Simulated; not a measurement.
# Electron bands of 2H-MoS₂ 4 layers, 2H (AA') in an electric field

2H-MoS₂ 4 layers, 2H (AA'); a = 3.151 Å in the plane. Computed with PBE (a plane-wave cutoff of 420 eV and 18 × 18 × 1 k-points). The field stands at right angles to the layer. Each panel has its zero at its own valence-band top.

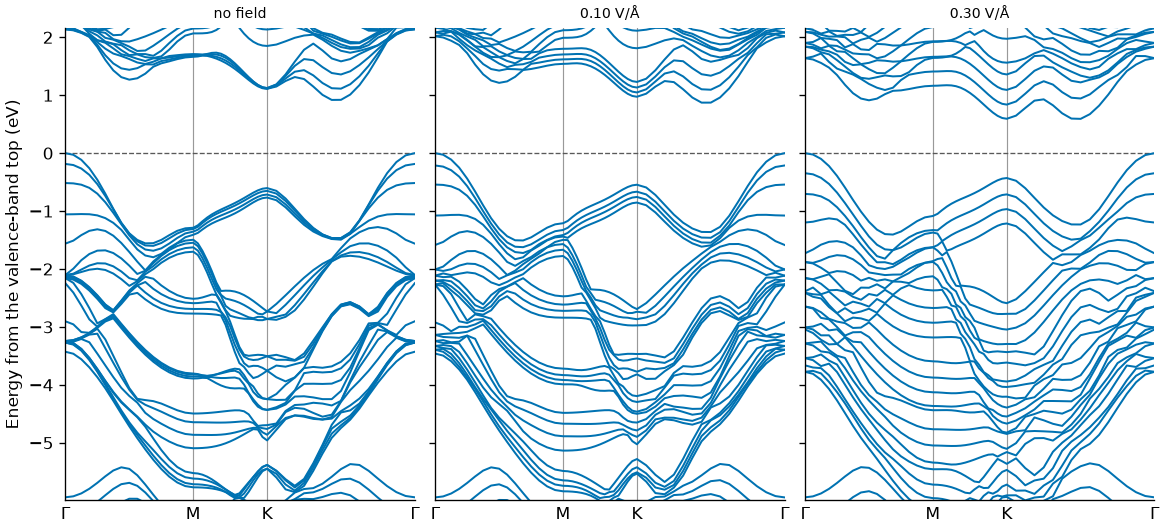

| field | gap on the path (eV) | smallest vertical gap (eV) | valence top | conduction bottom |
| --- | --- | --- | --- | --- |
| no field | 0.92 | 1.71 | Γ | between K and Γ (about 44 % of the way from K) |
| 0.10 V/Å | 0.87 | 1.52 | Γ | between K and Γ (about 44 % of the way from K) |
| 0.30 V/Å | 0.59 | 1.02 | Γ | between Γ and K (about 50 % of the way from Γ) |

The gap on this path is largest with no field, 0.92 eV, and smallest with 0.30 V/Å, 0.59 eV. Gaps from PBE tend to fall short of measured ones, often by a third or more. The run leaves out spin–orbit coupling, which splits some of these bands by up to a few tenths of an eV.

Wall times of the underlying runs (PBE-D3(BJ), MoS2, 12 atoms, k-mesh 18×18×1, cutoff 420 eV), all on 4 threads of Intel Xeon at 2.50GHz (Skylake/Cascade Lake), shared host:

| run | runs | wall time |
| --- | --- | --- |
| SCF, bands and DOS | 1 | 79 s |
| SCF and bands | 2 | 83 to 85 s each |
